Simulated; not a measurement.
**C$_{2}$H$_{10}$FNO$_{2}$Si$_{2}$: molecular dynamics (part 1 of 2)**

System: C$_{2}$H$_{10}$FNO$_{2}$Si$_{2}$.
Method: RKS PBE/6-31G.

One setting was made poor on purpose. It belongs to a series of runs on one base structure; here: dynamics from the last frame of an earlier run. Figures and captions count atoms from 1; the log counts them from 0 in places.

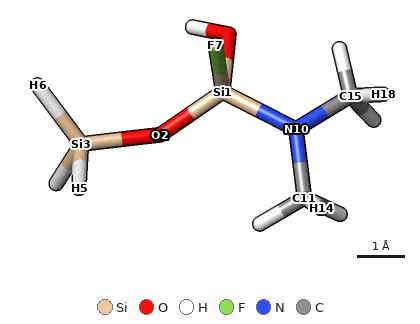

Figure 1. The structure as given in the input (stick view, seen at a tilt; atoms are numbered from 1 in the order of the input).

Input:
```yaml
crystal:
  periodic: [false, false, false]
  atoms:
    - { symbol: Si, position_ang: [-0.544303, -0.437545, 0.135282] }
    - { symbol: O, position_ang: [-1.377048, -0.22304, 1.534738] }
    - { symbol: Si, position_ang: [-1.350749, 0.350682, 3.159198] }
    - { symbol: H, position_ang: [-2.744591, 0.684066, 3.552922] }
    - { symbol: H, position_ang: [-0.977759, -0.998037, 4.009963] }
    - { symbol: H, position_ang: [-0.326635, 1.492457, 3.611811] }
    - { symbol: F, position_ang: [1.135874, -0.467683, 0.374515] }
    - { symbol: O, position_ang: [-0.623465, 0.978674, -0.83886] }
    - { symbol: H, position_ang: [-1.033022, 1.841152, -0.451663] }
    - { symbol: "N", position_ang: [-0.816153, -1.913713, -0.828471] }
    - { symbol: C, position_ang: [-1.618471, -3.092716, -0.37513] }
    - { symbol: H, position_ang: [-2.128674, -2.891873, 0.598366] }
    - { symbol: H, position_ang: [-2.431481, -3.257229, -1.179093] }
    - { symbol: H, position_ang: [-0.988169, -3.996402, -0.242622] }
    - { symbol: C, position_ang: [-0.667978, -1.772664, -2.257225] }
    - { symbol: H, position_ang: [-1.65355, -1.865435, -2.798208] }
    - { symbol: H, position_ang: [-0.229177, -0.822639, -2.522792] }
    - { symbol: H, position_ang: [0.004583, -2.568698, -2.575842] }
basis:
  gaussian: { orbitals: "6-31G" }
hamiltonian:
  xc: pbe
md:
  timestep: 2.5
  n_steps: 40
  ensemble: nve
  temperature: 700.0
  initial_velocities: maxwell_boltzmann
  seed: 748505
```

Run on 2 threads of Arm Neoverse V2, 24 GiB of memory available, shared host.

Run as:
```bash
dft run input.yaml --threads 2 --pin off --max-ram 3072MiB --backend cpu --events-out ev --progress --plain --runs-dir out
```

Log:
```
Engine: dft, aarch64-unknown-linux-gnu
Functional definition: PBE
  parameter kappa = 0.804
  parameter beta = 0.06672455060314922
  exchange = pbe_x(kappa = kappa, mu = beta*pi^2/3)
  correlation = pbe_c(beta = beta)
1332 factors; integrals over basis functions are off by at most 1.8e-4 eV
mean field evaluation 1: about -26252.6527 eV, gradient 9.7e1 eV
mean field evaluation 2: about -26151.2915 eV, gradient 2.1e2 eV
mean field evaluation 4: about -26270.4247 eV, gradient 2.1e1 eV
mean field evaluation 8: about -26271.2472 eV, gradient 2.9e-1 eV
mean field evaluation 16: about -26271.2324 eV, gradient 6.9e-4 eV
mean field -26271.23240728 eV, -965.4499836866 hartree, gradient 2.2e-5 eV, S^2 0.000000; 0 other end points of the search recorded, 0 dependent functions left out
the calculation of the forces begins
reference -26271.23245115 eV, -965.4499852988 hartree; 41, 41 occupied and 59, 59 virtual orbitals, 1332 factors
md step     0: t =     0.00 fs  T =   700.0 K  F+E_penalty+E_count = -26271.23240728 eV  E_kin = 1.447712 eV  conserved = -26269.78469529 eV  (30 SCF iters)
these checks for a lower state are left out or cut short: starts, cluster_reference, orbital_swaps, neighbouring_geometries, increment
1332 factors; integrals over basis functions are off by at most 1.7e-4 eV
mean field -26270.93436362 eV, -965.4390307841 hartree, gradient 2.0e-5 eV, S^2 0.000000; 0 other end points of the search recorded, 0 dependent functions left out
[... from here on the field's lines of each further geometry are left out, up to the last ...]
md step     1: t =     2.50 fs  T =   601.6 K  F+E_penalty+E_count = -26270.93436362 eV  E_kin = 1.244216 eV  conserved = -26269.69014727 eV  (29 SCF iters)
md step     2: t =     5.00 fs  T =   523.8 K  F+E_penalty+E_count = -26270.86155507 eV  E_kin = 1.083356 eV  conserved = -26269.77819909 eV  (29 SCF iters)
md step     3: t =     7.50 fs  T =   365.0 K  F+E_penalty+E_count = -26270.42821300 eV  E_kin = 0.754972 eV  conserved = -26269.67324068 eV  (29 SCF iters)
md step     4: t =    10.00 fs  T =   430.8 K  F+E_penalty+E_count = -26270.68925140 eV  E_kin = 0.891027 eV  conserved = -26269.79822410 eV  (29 SCF iters)
md step     5: t =    12.50 fs  T =   463.1 K  F+E_penalty+E_count = -26270.67765355 eV  E_kin = 0.957866 eV  conserved = -26269.71978763 eV  (29 SCF iters)
md step     6: t =    15.00 fs  T =   530.8 K  F+E_penalty+E_count = -26270.84305145 eV  E_kin = 1.097789 eV  conserved = -26269.74526219 eV  (29 SCF iters)
md step     7: t =    17.50 fs  T =   533.1 K  F+E_penalty+E_count = -26270.81915448 eV  E_kin = 1.102463 eV  conserved = -26269.71669159 eV  (29 SCF iters)
md step     8: t =    20.00 fs  T =   635.9 K  F+E_penalty+E_count = -26271.08867147 eV  E_kin = 1.315104 eV  conserved = -26269.77356784 eV  (29 SCF iters)
md step     9: t =    22.50 fs  T =   635.7 K  F+E_penalty+E_count = -26270.96107634 eV  E_kin = 1.314761 eV  conserved = -26269.64631552 eV  (29 SCF iters)
md step    10: t =    25.00 fs  T =   662.4 K  F+E_penalty+E_count = -26271.09630042 eV  E_kin = 1.370005 eV  conserved = -26269.72629509 eV  (29 SCF iters)
md step    11: t =    27.50 fs  T =   603.1 K  F+E_penalty+E_count = -26270.81177786 eV  E_kin = 1.247301 eV  conserved = -26269.56447668 eV  (29 SCF iters)
md step    12: t =    30.00 fs  T =   634.5 K  F+E_penalty+E_count = -26270.84228656 eV  E_kin = 1.312318 eV  conserved = -26269.52996839 eV  (30 SCF iters)
md step    13: t =    32.50 fs  T =   620.6 K  F+E_penalty+E_count = -26270.79876579 eV  E_kin = 1.283506 eV  conserved = -26269.51525983 eV  (31 SCF iters)
md step    14: t =    35.00 fs  T =   630.3 K  F+E_penalty+E_count = -26270.12711145 eV  E_kin = 1.303532 eV  conserved = -26268.82357962 eV  (30 SCF iters)
md step    15: t =    37.50 fs  T =   889.3 K  F+E_penalty+E_count = -26268.95097635 eV  E_kin = 1.839134 eV  conserved = -26267.11184267 eV  (62 SCF iters)
md step    16: t =    40.00 fs  T =   489.3 K  F+E_penalty+E_count = -26268.25613976 eV  E_kin = 1.012027 eV  conserved = -26267.24411229 eV  (35 SCF iters)
md step    17: t =    42.50 fs  T =   853.0 K  F+E_penalty+E_count = -26268.84925375 eV  E_kin = 1.764241 eV  conserved = -26267.08501240 eV  (33 SCF iters)
md step    18: t =    45.00 fs  T =  1338.2 K  F+E_penalty+E_count = -26270.80093798 eV  E_kin = 2.767648 eV  conserved = -26268.03328982 eV  (37 SCF iters)
md step    19: t =    47.50 fs  T = 28330.2 K  F+E_penalty+E_count = -26258.60563741 eV  E_kin = 58.591385 eV  conserved = -26200.01425197 eV  (32 SCF iters)
md step    20: t =    50.00 fs  T = 127774.4 K  F+E_penalty+E_count = -26264.76850604 eV  E_kin = 264.257872 eV  conserved = -26000.51063385 eV  (77 SCF iters)
md step    21: t =    52.50 fs  T = 127519.8 K  F+E_penalty+E_count = -26263.87974095 eV  E_kin = 263.731369 eV  conserved = -26000.14837156 eV  (92 SCF iters)
md step    22: t =    55.00 fs  T = 127479.3 K  F+E_penalty+E_count = -26263.59601421 eV  E_kin = 263.647494 eV  conserved = -25999.94851991 eV  (64 SCF iters)
md step    23: t =    57.50 fs  T = 126977.3 K  F+E_penalty+E_count = -26262.52171600 eV  E_kin = 262.609403 eV  conserved = -25999.91231290 eV  (44 SCF iters)
md step    24: t =    60.00 fs  T = 126621.3 K  F+E_penalty+E_count = -26261.80216320 eV  E_kin = 261.873077 eV  conserved = -25999.92908596 eV  (45 SCF iters)
md step    25: t =    62.50 fs  T = 126221.2 K  F+E_penalty+E_count = -26261.02022666 eV  E_kin = 261.045558 eV  conserved = -25999.97466822 eV  (45 SCF iters)
md step    26: t =    65.00 fs  T = 125671.3 K  F+E_penalty+E_count = -26259.80315879 eV  E_kin = 259.908395 eV  conserved = -25999.89476418 eV  (49 SCF iters)
md step    27: t =    67.50 fs  T = 125454.1 K  F+E_penalty+E_count = -26259.38403023 eV  E_kin = 259.459134 eV  conserved = -25999.92489664 eV  (70 SCF iters)
md step    28: t =    70.00 fs  T = 125500.0 K  F+E_penalty+E_count = -26259.50039249 eV  E_kin = 259.554068 eV  conserved = -25999.94632452 eV  (60 SCF iters)
md step    29: t =    72.50 fs  T = 125485.1 K  F+E_penalty+E_count = -26259.48291398 eV  E_kin = 259.523232 eV  conserved = -25999.95968216 eV  (61 SCF iters)
md step    30: t =    75.00 fs  T = 125383.0 K  F+E_penalty+E_count = -26259.25500237 eV  E_kin = 259.312204 eV  conserved = -25999.94279884 eV  (565 SCF iters)
md step    31: t =    77.50 fs  T = 125188.3 K  F+E_penalty+E_count = -26258.81609183 eV  E_kin = 258.909464 eV  conserved = -25999.90662806 eV  (81 SCF iters)
md step    32: t =    80.00 fs  T = 125128.0 K  F+E_penalty+E_count = -26258.79485822 eV  E_kin = 258.784622 eV  conserved = -26000.01023589 eV  (79 SCF iters)
md step    33: t =    82.50 fs  T = 125030.2 K  F+E_penalty+E_count = -26258.55547034 eV  E_kin = 258.582450 eV  conserved = -25999.97302046 eV  (96 SCF iters)
md step    34: t =    85.00 fs  T = 124864.5 K  F+E_penalty+E_count = -26258.19568769 eV  E_kin = 258.239774 eV  conserved = -25999.95591374 eV  (162 SCF iters)
md step    35: t =    87.50 fs  T = 124717.7 K  F+E_penalty+E_count = -26257.92769961 eV  E_kin = 257.936063 eV  conserved = -25999.99163670 eV  (109 SCF iters)
md step    36: t =    90.00 fs  T = 124687.0 K  F+E_penalty+E_count = -26257.82595182 eV  E_kin = 257.872570 eV  conserved = -25999.95338168 eV  (104 SCF iters)
md step    37: t =    92.50 fs  T = 124797.6 K  F+E_penalty+E_count = -26258.06915040 eV  E_kin = 258.101443 eV  conserved = -25999.96770739 eV  (144 SCF iters)
md step    38: t =    95.00 fs  T = 124814.2 K  F+E_penalty+E_count = -26258.09148491 eV  E_kin = 258.135711 eV  conserved = -25999.95577432 eV  (103 SCF iters)
md step    39: t =    97.50 fs  T = 124736.0 K  F+E_penalty+E_count = -26257.96331895 eV  E_kin = 257.973930 eV  conserved = -25999.98938877 eV  (175 SCF iters)
the calculation of the forces begins
reference -26257.74049195 eV, -964.9541649434 hartree; 41, 41 occupied and 59, 59 virtual orbitals, 1331 factors
1331 factors; integrals over basis functions are off by at most 1.8e-4 eV
mean field evaluation 640: about -26257.7394 eV, gradient 3.1e-2 eV
mean field evaluation 672: about -26256.5571 eV, gradient 2.3e1 eV
mean field evaluation 704: about -26257.7402 eV, gradient 2.3e-2 eV
mean field evaluation 736: about -26257.7378 eV, gradient 8.9e-2 eV
mean field evaluation 768: about -26257.4423 eV, gradient 2.2e0 eV
mean field evaluation 800: about -26257.7138 eV, gradient 5.6e-2 eV
mean field evaluation 832: about -26257.0752 eV, gradient 1.6e1 eV
mean field -26257.74140492 eV, -964.9541984946 hartree, gradient 2.3e-6 eV, S^2 0.000000; 10 other end points of the search recorded, 0 dependent functions left out
the calculation of the forces begins
reference -26257.74146380 eV, -964.9542006582 hartree; 41, 41 occupied and 59, 59 virtual orbitals, 1331 factors
the trajectory goes on in another electronic state from step 40 on, where its energy jumps by -1.324 meV, which the conserved energy leaves out
md step    40: t =   100.00 fs  T = 124687.1 K  F+E_penalty+E_count = -26257.74140492 eV  E_kin = 257.872822 eV  conserved = -25999.86725844 eV  (1268 SCF iters)
```

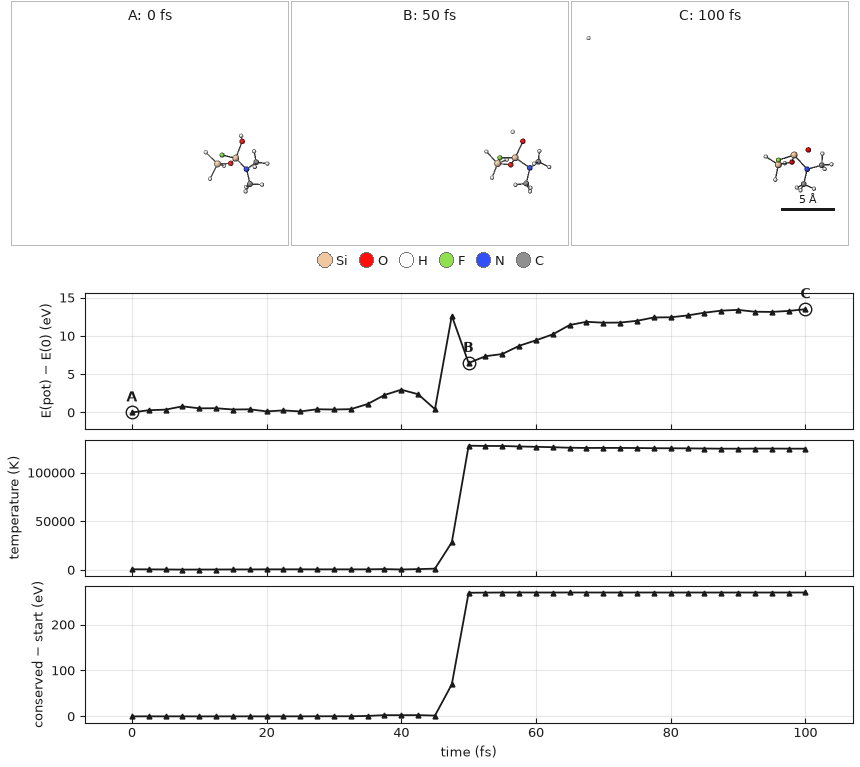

Figure 2. Frames of the molecular dynamics (ball-and-stick, seen at a tilt) above the curves, on which the letters mark them. The trajectory kept here has 41 frames over 100 fs. The temperature starts at 700 K, ranges from 365 to 127774 K and averages 125654 K over the second half. The potential energy ends 13.491 eV above its first value. The conserved quantity stays within 270 eV. After an unweighted best fit of the last frame on the first, the root-mean-square displacement is 25.90 Å, and H9 has moved furthest (106.19 Å).

Timing: the PBE/6-31G dynamics run behind this (18 atoms in its input) took 4.1 min on 2 threads of Arm Neoverse V2. The machine was shared, and the program was a development build.
